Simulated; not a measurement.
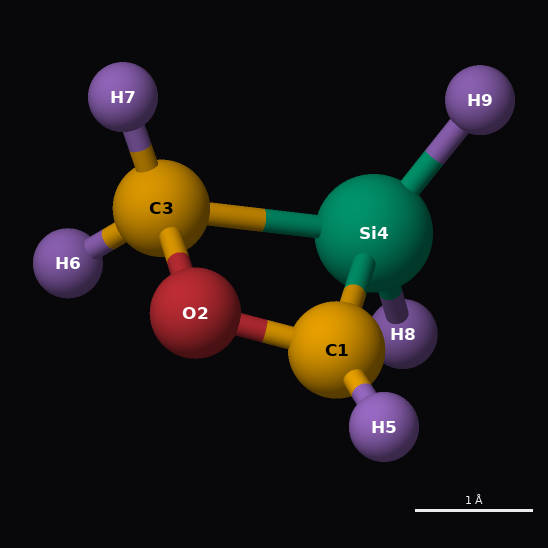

Orthographic view with a scale bar. State: charge +1, singlet. The geometry was computed by an optimisation with PBE0-D4/def2-TZVP. No frequency run is at hand to confirm it as a minimum.

Reconstruct the coordinates (Å) as seen: x to the right, y up, z towards the viewer, origin at the mean of the atomic positions.

```xyz
9
C2H5OSi
C    0.48  -0.78   0.92
O   -0.73  -0.47   1.04
C   -1.02   0.43  -0.13
Si   0.80   0.22  -0.70
H    0.89  -1.45   1.69
H   -1.82  -0.04  -0.70
H   -1.35   1.38   0.27
H    1.05  -0.65  -1.87
H    1.71   1.36  -0.50
```

Run time: the PBE0-D4/def2-TZVP relaxation behind this (9 atoms in its input) needed 27 s (wall time) on 2 threads of Arm Neoverse V2. The host was shared with other jobs. The program was a development build.
